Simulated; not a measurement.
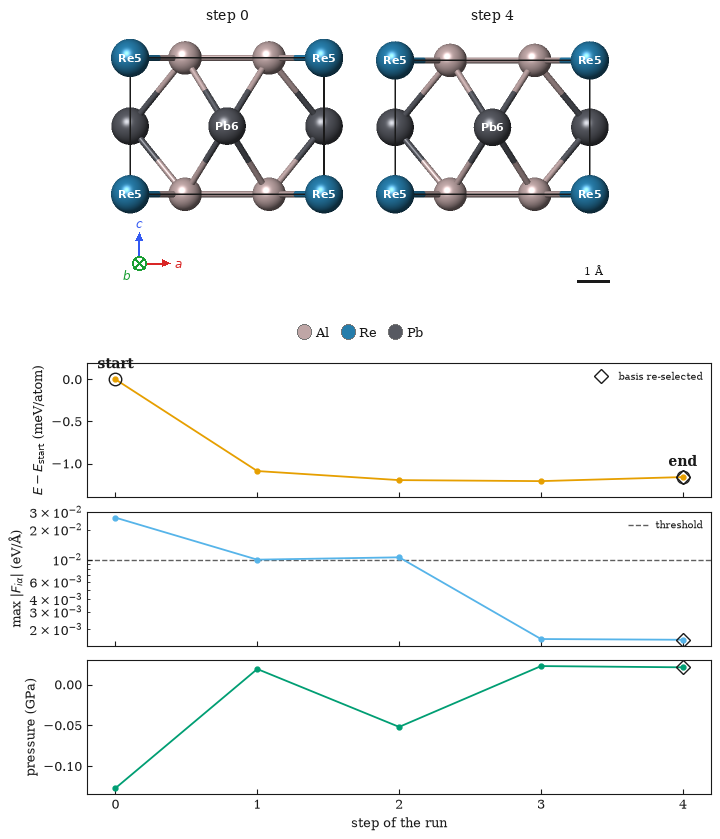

First and last geometry of a relaxation of crystalline Al$_{4}$RePb$_{2}$ (built on the K2PdBr4 type), with the history of the run. Style: ball-and-stick. Shown: the cell of the calculation, along the b axis.

Theory: DFT PBE, scalar-relativistic, plane waves, PAW; settings changed.

Input file:
```yaml
crystal:
  lattice:
    - [6.1980882474, 0.0, 0.0]
    - [0.0, 6.1980882474, 0.0]
    - [0.0, 0.0, 4.3580216351]
  atoms:
    - { symbol: Al, position: [0.2832775916, 0.2832775916, 0.0] }
    - { symbol: Al, position: [0.7167224084, 0.2832775916, 0.0] }
    - { symbol: Al, position: [0.7167224084, 0.7167224084, 0.0] }
    - { symbol: Al, position: [0.2832775916, 0.7167224084, 0.0] }
    - { symbol: Re, position: [0.0, 0.0, 0.0] }
    - { symbol: Pb, position: [0.5, 0.0, 0.5] }
    - { symbol: Pb, position: [0.0, 0.5, 0.5] }
basis:
  ecutwfc: 420
kpoints:
  mp_grid: { grid: [6, 6, 10] }
hamiltonian:
  xc: pbe
scf:
  occupations: { method: gaussian, width: 0.1 }
  mixing: { preconditioner: ldos }
output:
  forces: true
  eigenvalues: true
  stress: true
relax:
  adjacent_minimum: "off"
  f_tol: 0.01
  max_steps: 80
  cell: { stress_tol: 0.05 }
```

Command:
```bash
dft run input.yaml --threads 1 --pin off --max-ram 2560MiB --backend cpu --events-out ev --progress --plain --runs-dir out
```

> Did the run converge, and what did it change?

It converged. The largest moves relative to the cell, 0.004 Å, are those of Al1, Al2, Al3 and Al4. Al1 goes along [−1 −1 0]. Re and Pb stay in place. Cell: a = b 6.198 → 6.224 Å (+0.4 %), c 4.358 → 4.279 Å (−1.8 %). Volume −1.0 %. Some distances before and after: Al1–Pb6 3.104 → 3.083 Å, Al1–Al2 2.687 → 2.704 Å, Al1–Re5 2.483 → 2.490 Å. The space group stays P4/mmm (No. 123). The energy falls by 1.2 meV per atom in 3 accepted moves (4 points after the start). Largest force component: 0.026 eV/Å at the start, 0.0016 eV/Å at the end. Pressure: −0.13 GPa at the start and 0.02 GPa at the end. The SCF was repeated once at an unchanged geometry on a basis and grid sized afresh for the cell, which shifted the energy by less than 0.05 meV per atom at most.

The run behind this (7 atoms in its input) took 97 s (wall time) on one thread of Arm Neoverse V2, with a peak memory of 0.58 GiB. The host was shared, and the program was a development build.
